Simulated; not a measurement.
GeH$_{4}$F$_{2}$: several calculations on one system

Part 1: Relaxation

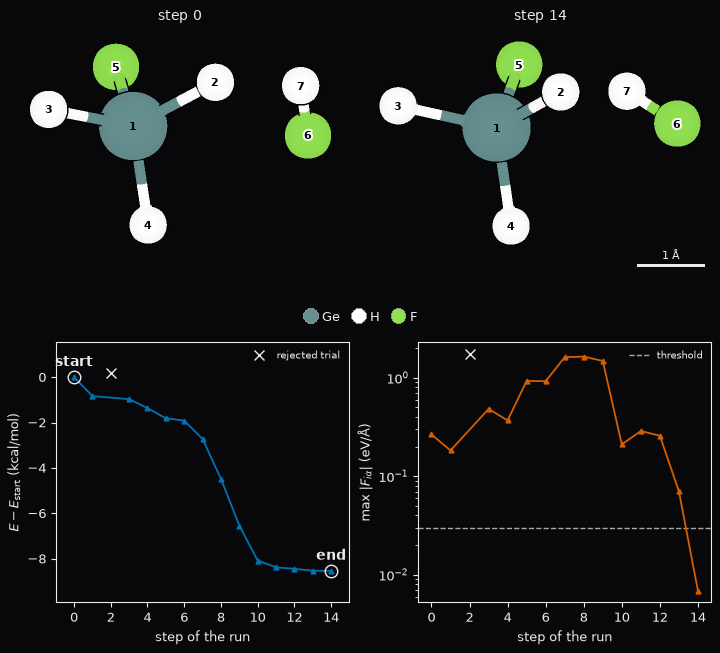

First and last geometry of a relaxation of GeH$_{4}$F$_{2}$, with the history of the run. Style: ball-and-stick. Shown at a tilt.

The run was meant to prepare an end point of a later path (reaction) calculation, from a guessed geometry; whether the relaxed structure still is that end point isn't judged here.

These are results of RKS B3LYP/def2-SVP, not measurements. Settings: no spin polarisation; force threshold 0.03 eV/Å; at most 50 steps.

Read the history and describe the run.

Answer. It converged. H7 moves most after the best rigid fit: 1.00 Å. Largest moves by element: H 1.00 Å, F 0.68 Å, Ge 0.22 Å. Some distances before and after: Ge1–F5 1.750 → 1.785 Å, Ge1–H2 1.549 → 1.532 Å, F6–H7 0.925 → 0.940 Å, Ge1–H3 1.542 → 1.537 Å. Bond angles that change, for instance: H2–Ge1–H3 109.9° → 112.7°, H4–Ge1–F5 108.9° → 106.2°. The energy falls by 8.54 kcal/mol in 13 accepted moves (14 points after the start). The largest force component goes from 0.27 to 0.0069 eV/Å. The line search rejected the trial step at point 2 of the run, counted from 0. The run took 32 s on 1 thread of Arm Neoverse V2 (shared host), peak memory 0.15 GiB.

```json
{"step": "0", "E − E(0), kcal/mol": "0.00", "largest force component, eV/Å": "0.2660", "note": ""}
{"step": "1", "E − E(0), kcal/mol": "-0.84", "largest force component, eV/Å": "0.1831", "note": ""}
{"step": "2", "E − E(0), kcal/mol": "0.17", "largest force component, eV/Å": "1.7625", "note": "rejected"}
{"step": "3", "E − E(0), kcal/mol": "-0.97", "largest force component, eV/Å": "0.4831", "note": ""}
{"step": "4", "E − E(0), kcal/mol": "-1.37", "largest force component, eV/Å": "0.3696", "note": ""}
{"step": "5", "E − E(0), kcal/mol": "-1.82", "largest force component, eV/Å": "0.9304", "note": ""}
{"step": "6", "E − E(0), kcal/mol": "-1.92", "largest force component, eV/Å": "0.9247", "note": ""}
{"step": "7", "E − E(0), kcal/mol": "-2.72", "largest force component, eV/Å": "1.6211", "note": ""}
{"step": "8", "E − E(0), kcal/mol": "-4.48", "largest force component, eV/Å": "1.6429", "note": ""}
{"step": "9", "E − E(0), kcal/mol": "-6.54", "largest force component, eV/Å": "1.4849", "note": ""}
{"step": "10", "E − E(0), kcal/mol": "-8.08", "largest force component, eV/Å": "0.2108", "note": ""}
{"step": "11", "E − E(0), kcal/mol": "-8.38", "largest force component, eV/Å": "0.2884", "note": ""}
{"step": "12", "E − E(0), kcal/mol": "-8.45", "largest force component, eV/Å": "0.2585", "note": ""}
{"step": "13", "E − E(0), kcal/mol": "-8.53", "largest force component, eV/Å": "0.0704", "note": ""}
{"step": "14", "E − E(0), kcal/mol": "-8.54", "largest force component, eV/Å": "0.0069", "note": ""}
```

Part 2: Relaxation

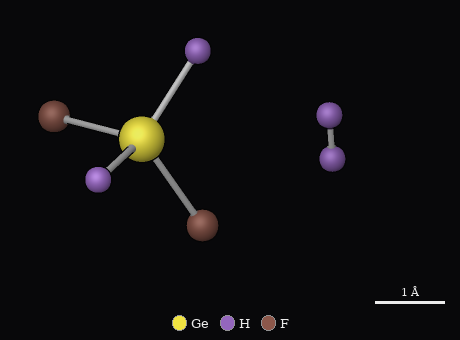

This is the input geometry for a relaxation of GeH$_{4}$F$_{2}$. Style: ball-and-stick. Shown at a tilt.

The run was meant to prepare an end point of a later path (reaction) calculation, from a guessed geometry; whether the relaxed structure still is that end point isn't judged here.

All numbers below come from an electronic-structure code, RKS B3LYP/def2-SVP.

Input file:
```yaml
crystal:
  periodic: [false, false, false]
  atoms:
    - { symbol: Ge, position_ang: [-0.428435, 0.034801, -0.395475] }
    - { symbol: H, position_ang: [0.149322, 0.107928, 2.30687] }
    - { symbol: H, position_ang: [0.917334, -0.158914, 0.296521] }
    - { symbol: H, position_ang: [-0.644301, 1.298277, -1.23242] }
    - { symbol: F, position_ang: [-0.653192, -1.341607, -1.435043] }
    - { symbol: F, position_ang: [-1.740274, -0.079386, 0.695197] }
    - { symbol: H, position_ang: [-0.548054, 0.032801, 2.454251] }
basis:
  gaussian: { orbitals: def2-SVP }
hamiltonian:
  xc: b3lyp
relax:
  f_tol: 0.03
  max_steps: 50
output:
  orbitals: {}
```

Run as
```bash
dft run input.yaml --threads 1 --pin off --max-ram 2048MiB --backend cpu --events-out ev --progress --plain --runs-dir out
```

Predict the outcome.

The energy falls by 6.11 kcal/mol in 16 accepted moves (18 points after the start). Largest force component: 1.8 eV/Å at the start, 0.015 eV/Å at the end. The line search rejected the trial steps at points 7, 13 of the run, counted from 0. The forces were under the threshold at step 6 (counted from 0), but the run went on from there. H2 moves most after the best rigid fit: 1.51 Å. By element the largest moves are H 1.51 Å, F 0.64 Å, Ge 0.47 Å. Near-neighbour distances that change, for instance: H2–H7 0.717 → 0.761 Å, Ge1–F6 1.710 → 1.741 Å, Ge1–H3 1.526 → 1.532 Å. Bond angles that change, for instance: H3–Ge1–F6 112.3° → 107.8°. Cost: 38 s on 1 thread of Arm Neoverse V2, on a shared host, peak memory 0.16 GiB.

The structure at the end:

```xyz
7

Ge   -0.3327    0.0852   -0.8555
H    -0.3380   -0.1073    3.7236
H     1.1699    0.0093   -0.5685
H    -0.8714    1.2047   -1.7512
F    -0.8276   -1.4329   -1.5355
F    -1.1631    0.1875    0.6714
H    -0.5847   -0.0527    3.0054
```

After the run, drawn alike:

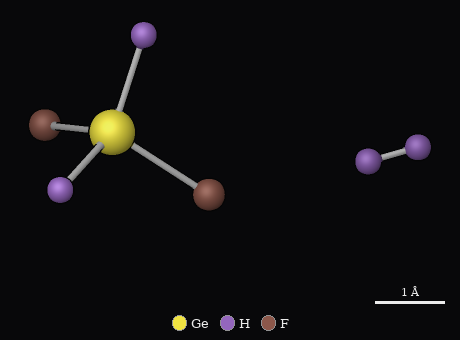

Part 3: Path

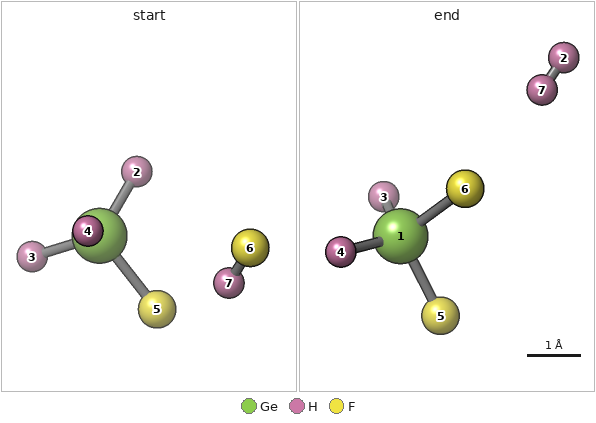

The two relaxed end points of a path for GeH4F2. A ball-and-stick model, seen at a tilt.

Computed with RKS B3LYP/def2-SVP.

Settings: 7 movable images; climbing image; force threshold 0.05 eV/Å; iteration limit 60.

Start:
```xyz
7

Ge    0.3466    0.1856    0.0477
H     0.7261    0.4496    1.5087
H     1.5378   -0.2936   -0.7975
H    -0.4336    1.3226   -0.6207
F    -0.7480   -1.2244    0.0655
F    -2.3645    0.0874    1.4875
H    -2.0120   -0.6333    0.9986
```

End:
```xyz
7

Ge   -0.2556    0.0769   -0.8482
H    -0.5349   -0.1068    3.7227
H     1.2197   -0.0987   -0.4762
H    -0.6664    1.2283   -1.7709
F    -0.8112   -1.4060   -1.5584
F    -1.1631    0.2371    0.6291
H    -0.7361   -0.0371    2.9918
```

Question: Predict the minimum-energy path and its barrier.

Answer: The energy climbs by 165.1 kJ/mol to image 4 and then falls by 189.4 kJ/mol, so the end point sits at −24.3 kJ/mol. Breaking: F6–H7 (0.94 → 1.12 at the top → 2.42 Å), Ge1–H2 (1.53 → 1.81 at the top → 4.58 Å). Forming: Ge1–F6 (3.07 → 2.05 at the top → 1.74 Å), H2–H7 (2.99 → 1.06 at the top → 0.76 Å). The band converged in 28 iterations. The largest component of the band force went from 20 to 0.02 eV/Å. The climbing image converged on the top of the path. Its vibrational analysis gives one imaginary mode (1031i cm⁻¹), as a transition state must have.

Energies of the converged images:

```
image  path (Å)  E (kJ/mol)
    0      0.00         0.0
    1      0.99         4.8
    2      1.98        38.4
    3      2.97        68.0
    4      3.96       165.1
    5      5.10        -7.4
    6      6.23       -22.9
    7      7.36       -23.8
    8      8.49       -24.3
```

The geometry at the top of the path:

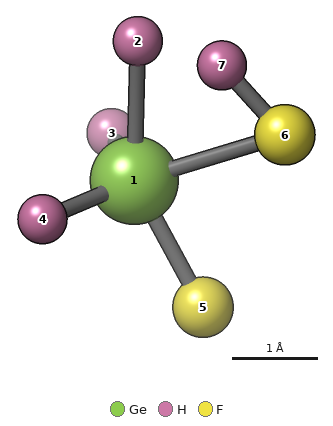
